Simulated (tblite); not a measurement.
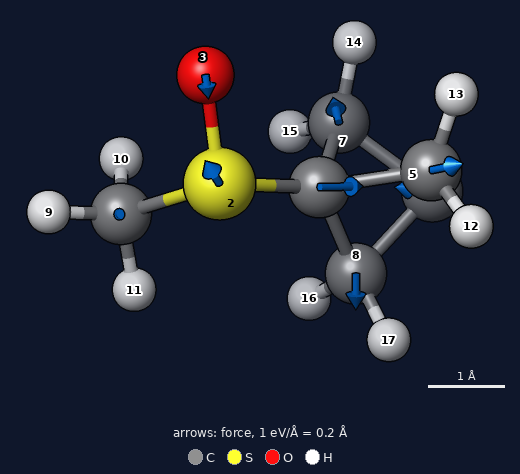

Starting geometry of C6H9OS (multiplicity 2) with the computed forces as blue arrows. Style: ball-and-stick. Shown from a free direction.

Method: tblite 0.8.0, GFN2-xTB geometry optimisation, gas phase. 

> What follows when this structure is relaxed?

It isn't relaxed: the largest force vector, on a C atom, is 4.03 eV/Å. The final displacements follow the starting forces only in part (cosine between the two patterns 0.77). The energy falls by 72.4 kJ/mol in 28 geometry steps. The atom that moves furthest after the best rigid fit is a C atom (0.14 Å). By element the largest moves are C 0.14 Å, H 0.07 Å, O 0.05 Å, S 0.03 Å. Among the contacts that change: C–S 1.761 → 1.924 Å, O–S 1.501 → 1.460 Å, C–S 1.822 → 1.844 Å, C–H 1.103 → 1.085 Å. Among the angles between lasting bonds that change: C–C–C 79.1° → 69.0°, C–C–C 83.7° → 91.4°, C–C–C 84.2° → 91.5°.

The GFN2-xTB geometry optimisation behind this (17 atoms in its input) took 0.2 s on one thread of Arm Neoverse V1, with a peak memory of 0.17 GiB. The host was shared, so the time is rough.
